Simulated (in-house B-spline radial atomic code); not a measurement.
# Pm²⁺ in a hard spherical wall, part 2 of 2

Aim: energy and levels of Pm²⁺ squeezed by an impenetrable sphere of shrinking radius. More than one configuration is followed.

Calculated with an in-house B-spline radial atomic code; non-relativistic Hartree-Fock. Aim: energy and levels of Pm²⁺ squeezed by an impenetrable sphere of shrinking radius. More than one configuration is followed.

**9. Wall at 2.42 bohr, configuration [Kr] 4d9 4f6 5s2 5p6**

Settings, as recorded:

```ini
Z = 61
electrons = 59.0
configuration = [Kr] 4d9 4f6 5s2 5p6
hamiltonian = nr
method = hf
spin_polarised = False
wall_radius = 2.42
```

Results of the run:

```text
status: converged
scf [iteration, energy, orbital gradient]:
  - [1, -9641.04324904, 0.81]
  - [2, -9643.16022316, 0.345]
  - [3, -9646.04240982, 0.0459]
  - [4, -9646.08203601, 0.0122]
  - [5, -9646.08239708, 0.0029]
  - [6, -9646.08255285, 0.00103]
  - [7, -9646.0825835, 0.000111]
  - [8, -9646.08258383, 7.12e-06]
  - [9, -9646.08258383, 4.77e-07]
energy [hartree]: {"total": -9646.08258383, "kinetic": 9668.37777673, "nuclear": -22917.8372636, "coulomb": 3819.19999671, "exact_exchange": -215.823093692}
orbitals [hartree, bohr; first row names the columns]:
  - ["name", "occ", "eps", "<r>"]
  - ["1s", 2.0, -1580.5361, 0.024879]
  - ["2s", 2.0, -252.62624, 0.1061]
  - ["2p", 6.0, -239.20436, 0.090218]
  - ["3s", 2.0, -56.296228, 0.27474]
  - ["3p", 6.0, -50.34891, 0.26488]
  - ["3d", 10.0, -39.402973, 0.23681]
  - ["4s", 2.0, -11.562748, 0.62529]
  - ["4p", 6.0, -9.1970086, 0.64394]
  - ["4d", 9.0, -5.0480782, 0.69458]
  - ["4f", 6.0, -0.2693413, 0.87715]
  - ["5s", 2.0, -1.5336876, 1.3599]
  - ["5p", 6.0, -0.66925669, 1.4047]
sum_r [bohr^k]: {"-1": 375.7023, "1": 33.08644, "2": 32.58493}
pressure [GPa]: 3683.059
energy_minus_base [hartree]: 8.26461931
```

Wall time 0.11 s (1 thread, shared host).

**10. Wall at 1.29 bohr, configuration [Kr] 4d9 4f6 5s2 5p6**

The settings differ from step 9 so:

```diff
@@ -6,2 +6,2 @@
 spin_polarised = False
-wall_radius = 2.42
+wall_radius = 1.29
```

Results of the run:

```text
status: converged
scf [iteration, energy, orbital gradient]:
  - [1, -9557.94770955, 0.787]
  - [2, -9558.98733384, 0.0497]
  - [3, -9559.01963801, 0.0187]
  - [4, -9559.02346627, 0.00831]
  - [5, -9559.02404268, 0.00144]
  - [6, -9559.02408043, 0.000392]
  - [7, -9559.02408236, 8.52e-06]
  - [8, -9559.02408236, 3.07e-07]
energy [hartree]: {"total": -9559.02408236, "kinetic": 9960.38817214, "nuclear": -23443.5114453, "coulomb": 4150.44176, "exact_exchange": -226.342569237}
orbitals [hartree, bohr; first row names the columns]:
  - ["name", "occ", "eps", "<r>"]
  - ["1s", 2.0, -1572.1814, 0.024882]
  - ["2s", 2.0, -244.93492, 0.10619]
  - ["2p", 6.0, -231.40411, 0.090294]
  - ["3s", 2.0, -49.516084, 0.27642]
  - ["3p", 6.0, -43.517601, 0.26673]
  - ["3d", 10.0, -32.381681, 0.2394]
  - ["4s", 2.0, -6.7265459, 0.62857]
  - ["4p", 6.0, -4.3420681, 0.6403]
  - ["4d", 9.0, -0.036801437, 0.66197]
  - ["4f", 6.0, 5.1641544, 0.67537]
  - ["5s", 2.0, 8.7797292, 0.79898]
  - ["5p", 6.0, 10.496566, 0.78789]
sum_r [bohr^k]: {"-1": 384.3199, "1": 26.78537, "2": 18.17809}
pressure [GPa]: 437740.7
energy_minus_base [hartree]: 95.3231208
```

It took 0.08 s on 1 thread, shared host.

**11. Wall at 7.84 bohr, configuration [Kr] 4d10 4f5 5s2 5p5 5f1**

Settings, as recorded:

```ini
Z = 61
electrons = 59.0
configuration = [Kr] 4d10 4f5 5s2 5p5 5f1
hamiltonian = nr
method = hf
spin_polarised = False
wall_radius = 7.84
```

Results of the run:

```text
status: converged
scf [iteration, energy, orbital gradient]:
  - [1, -9626.82408401, 0.814]
  - [2, -9639.27990706, 0.786]
  - [3, -9652.2994315, 0.161]
  - [4, -9652.92012787, 0.0582]
  - [5, -9653.12257698, 0.00873]
  - [6, -9653.12641976, 0.0106]
  - [7, -9653.12814888, 0.00308]
  - [8, -9653.12830589, 0.000778]
  - [9, -9653.12831673, 6.03e-05]
  - [10, -9653.12831679, 1.5e-06]
  - [11, -9653.12831679, 6.35e-08]
energy [hartree]: {"total": -9653.12831679, "kinetic": 9653.37344798, "nuclear": -22854.1777184, "coulomb": 3762.77925776, "exact_exchange": -215.103304111}
orbitals [hartree, bohr; first row names the columns]:
  - ["name", "occ", "eps", "<r>"]
  - ["1s", 2.0, -1581.5532, 0.024879]
  - ["2s", 2.0, -253.61671, 0.10611]
  - ["2p", 6.0, -240.1944, 0.090225]
  - ["3s", 2.0, -57.331289, 0.27479]
  - ["3p", 6.0, -51.380056, 0.26496]
  - ["3d", 10.0, -40.437602, 0.23654]
  - ["4s", 2.0, -12.588067, 0.62458]
  - ["4p", 6.0, -10.229999, 0.64319]
  - ["4d", 10.0, -6.0276971, 0.68953]
  - ["4f", 5.0, -1.2636881, 0.90814]
  - ["5s", 2.0, -2.3850768, 1.5244]
  - ["5p", 5.0, -1.6945807, 1.6899]
  - ["5f", 1.0, -0.23267472, 4.5609]
sum_r [bohr^k]: {"-1": 374.6587, "1": 37.91167, "2": 59.28999}
pressure [GPa]: 1.190906
energy_minus_base [hartree]: 1.21888635
```

It took 0.17 s on 1 thread, shared host.

**12. Wall at 4.3 bohr, configuration [Kr] 4d10 4f5 5s2 5p5 5f1**

The settings differ from step 11 so:

```diff
@@ -6,2 +6,2 @@
 spin_polarised = False
-wall_radius = 7.84
+wall_radius = 4.3
```

Results of the run:

```text
status: converged
scf [iteration, energy, orbital gradient]:
  - [1, -9634.71056955, 0.813]
  - [2, -9641.56396585, 1.69]
  - [3, -9644.88758618, 0.159]
  - [4, -9647.07659925, 0.092]
  - [5, -9652.53450586, 0.111]
  - [6, -9652.63202438, 0.0445]
  - [7, -9652.65117294, 0.00937]
  - [8, -9652.65259194, 0.000732]
  - [9, -9652.65263824, 0.000207]
  - [10, -9652.65263998, 5.26e-06]
  - [11, -9652.65263998, 1.39e-06]
  - [12, -9652.65263998, 4.95e-08]
energy [hartree]: {"total": -9652.65263998, "kinetic": 9654.47305966, "nuclear": -22864.6531236, "coulomb": 3772.69999557, "exact_exchange": -215.172571563}
orbitals [hartree, bohr; first row names the columns]:
  - ["name", "occ", "eps", "<r>"]
  - ["1s", 2.0, -1581.3803, 0.024879]
  - ["2s", 2.0, -253.44008, 0.10611]
  - ["2p", 6.0, -240.01848, 0.090224]
  - ["3s", 2.0, -57.15087, 0.27479]
  - ["3p", 6.0, -51.199928, 0.26496]
  - ["3d", 10.0, -40.258164, 0.23655]
  - ["4s", 2.0, -12.415368, 0.62483]
  - ["4p", 6.0, -10.058317, 0.64349]
  - ["4d", 10.0, -5.858386, 0.6901]
  - ["4f", 5.0, -1.1024039, 0.90517]
  - ["5s", 2.0, -2.2379032, 1.5305]
  - ["5p", 5.0, -1.5524746, 1.691]
  - ["5f", 1.0, 0.22408123, 2.682]
sum_r [bohr^k]: {"-1": 374.8304, "1": 36.04379, "2": 44.77262}
pressure [GPa]: 53.60637
energy_minus_base [hartree]: 1.69456316
```

It took 0.16 s on 1 thread, shared host.

**13. Wall at 2.42 bohr, configuration [Kr] 4d10 4f5 5s2 5p5 5f1**

The settings differ from step 12 so:

```diff
@@ -6,2 +6,2 @@
 spin_polarised = False
-wall_radius = 4.3
+wall_radius = 2.42
```

Results of the run:

```text
status: converged
scf [iteration, energy, orbital gradient]:
  - [1, -9643.35321792, 0.81]
  - [2, -9645.60389882, 0.297]
  - [3, -9647.45187911, 0.0452]
  - [4, -9647.50465579, 0.0119]
  - [5, -9647.50559129, 0.00555]
  - [6, -9647.50615754, 0.000664]
  - [7, -9647.50616889, 0.00012]
  - [8, -9647.5061691, 5.25e-06]
  - [9, -9647.5061691, 8.04e-07]
  - [10, -9647.5061691, 6.36e-08]
energy [hartree]: {"total": -9647.5061691, "kinetic": 9673.90530198, "nuclear": -22933.1118265, "coulomb": 3828.02562227, "exact_exchange": -216.325266862}
orbitals [hartree, bohr; first row names the columns]:
  - ["name", "occ", "eps", "<r>"]
  - ["1s", 2.0, -1580.273, 0.024879]
  - ["2s", 2.0, -252.36122, 0.10611]
  - ["2p", 6.0, -238.93595, 0.090226]
  - ["3s", 2.0, -56.099165, 0.27485]
  - ["3p", 6.0, -50.14697, 0.26503]
  - ["3d", 10.0, -39.196718, 0.23666]
  - ["4s", 2.0, -11.476849, 0.62703]
  - ["4p", 6.0, -9.1251836, 0.64727]
  - ["4d", 10.0, -4.9362206, 0.6984]
  - ["4f", 5.0, -0.22734012, 0.88429]
  - ["5s", 2.0, -1.4690877, 1.3627]
  - ["5p", 5.0, -0.65586, 1.4062]
  - ["5f", 1.0, 2.5467531, 1.4225]
sum_r [bohr^k]: {"-1": 375.9527, "1": 33.03197, "2": 32.63152}
pressure [GPa]: 4361.044
energy_minus_base [hartree]: 6.84103404
```

It took 0.13 s on 1 thread, shared host.

**14. Wall at 1.29 bohr, configuration [Kr] 4d10 4f5 5s2 5p5 5f1**

The settings differ from step 13 so:

```diff
@@ -6,2 +6,2 @@
 spin_polarised = False
-wall_radius = 2.42
+wall_radius = 1.29
```

Results of the run:

```text
status: converged
scf [iteration, energy, orbital gradient]:
  - [1, -9557.89542078, 0.79]
  - [2, -9558.95507153, 0.0659]
  - [3, -9558.98388692, 0.0248]
  - [4, -9558.98741319, 0.00973]
  - [5, -9558.98796008, 0.0018]
  - [6, -9558.98799453, 0.000351]
  - [7, -9558.98799592, 1.12e-05]
  - [8, -9558.98799592, 3.05e-07]
energy [hartree]: {"total": -9558.98799592, "kinetic": 9956.15282479, "nuclear": -23445.1786179, "coulomb": 4156.05871343, "exact_exchange": -226.020916231}
orbitals [hartree, bohr; first row names the columns]:
  - ["name", "occ", "eps", "<r>"]
  - ["1s", 2.0, -1572.1188, 0.024881]
  - ["2s", 2.0, -244.76857, 0.10618]
  - ["2p", 6.0, -231.24773, 0.090292]
  - ["3s", 2.0, -49.357305, 0.27655]
  - ["3p", 6.0, -43.35236, 0.26702]
  - ["3d", 10.0, -32.22657, 0.2392]
  - ["4s", 2.0, -6.6800379, 0.6297]
  - ["4p", 6.0, -4.3022094, 0.64532]
  - ["4d", 10.0, 0.043406143, 0.66354]
  - ["4f", 5.0, 5.1843737, 0.67715]
  - ["5s", 2.0, 8.9087842, 0.79863]
  - ["5p", 5.0, 10.545272, 0.78343]
  - ["5f", 1.0, 15.678913, 0.71052]
sum_r [bohr^k]: {"-1": 384.3472, "1": 26.72849, "2": 18.10093}
pressure [GPa]: 433160.9
energy_minus_base [hartree]: 95.3592072
```

Wall time 0.1 s (1 thread, shared host).

**15. Results against the radius**

The summary covers parts 1 to 2.

| configuration | radius (bohr) | energy above the free system (eV) | pressure (GPa) | highest level (eV) |
| --- | --- | --- | --- | --- |
| [Xe] 4f5 | 7.84 | below noise | 0.000227 | -27.240 (4f) |
| [Xe] 4f5 | 4.3 | 0.869 | 10.5 | -26.567 (4f) |
| [Xe] 4f5 | 2.42 | 98.943 | 3680 | -6.289 (4f) |
| [Xe] 4f5 | 1.29 | 2453.23 | 435849 | 285.69 (5p) |
| [Kr] 4d9 4f6 5s2 5p6 | 7.84 | 126.52 | 0.000202 | -28.213 (4f) |
| [Kr] 4d9 4f6 5s2 5p6 | 4.3 | 127.36 | 10.2 | -27.564 (4f) |
| [Kr] 4d9 4f6 5s2 5p6 | 2.42 | 224.89 | 3683 | -7.329 (4f) |
| [Kr] 4d9 4f6 5s2 5p6 | 1.29 | 2593.87 | 437741 | 285.63 (5p) |
| [Kr] 4d10 4f5 5s2 5p5 5f1 | 7.84 | 33.168 | 1.19 | -6.331 (5f) |
| [Kr] 4d10 4f5 5s2 5p5 5f1 | 4.3 | 46.111 | 53.6 | 6.098 (5f) |
| [Kr] 4d10 4f5 5s2 5p5 5f1 | 2.42 | 186.15 | 4361 | 69.301 (5f) |
| [Kr] 4d10 4f5 5s2 5p5 5f1 | 1.29 | 2594.86 | 433161 | 426.64 (5f) |

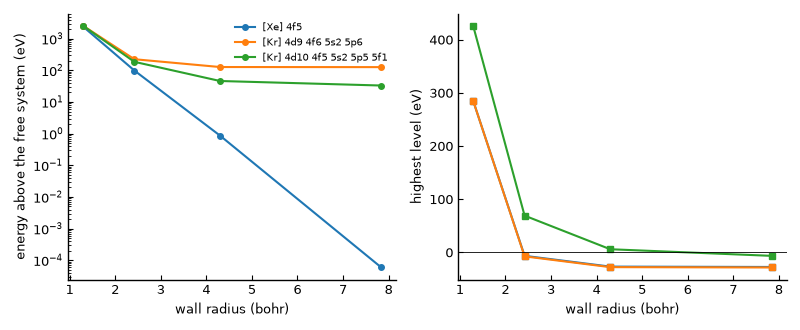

Energy above the free reference (left, logarithmic; it includes the excitation energy of the other configurations) and the highest occupied level (right).

What this shows: For [Xe] 4f5 the energy above the free reference is below noise at 7.84 bohr and 2453.23 eV at 1.29 bohr, where the electrons press on it with 435849 GPa. Its highest level passes zero between 2.42 and 1.29 bohr; in smaller spheres the level is positive, pushed up by confinement, and the wall keeps the electron in. Of [Xe] 4f5 and [Kr] 4d9 4f6 5s2 5p6, the first stays lower at every radius that both share. At 1.29 bohr the lowest of all 3 is [Xe] 4f5. A hard wall is a crude model of an atom's surroundings.
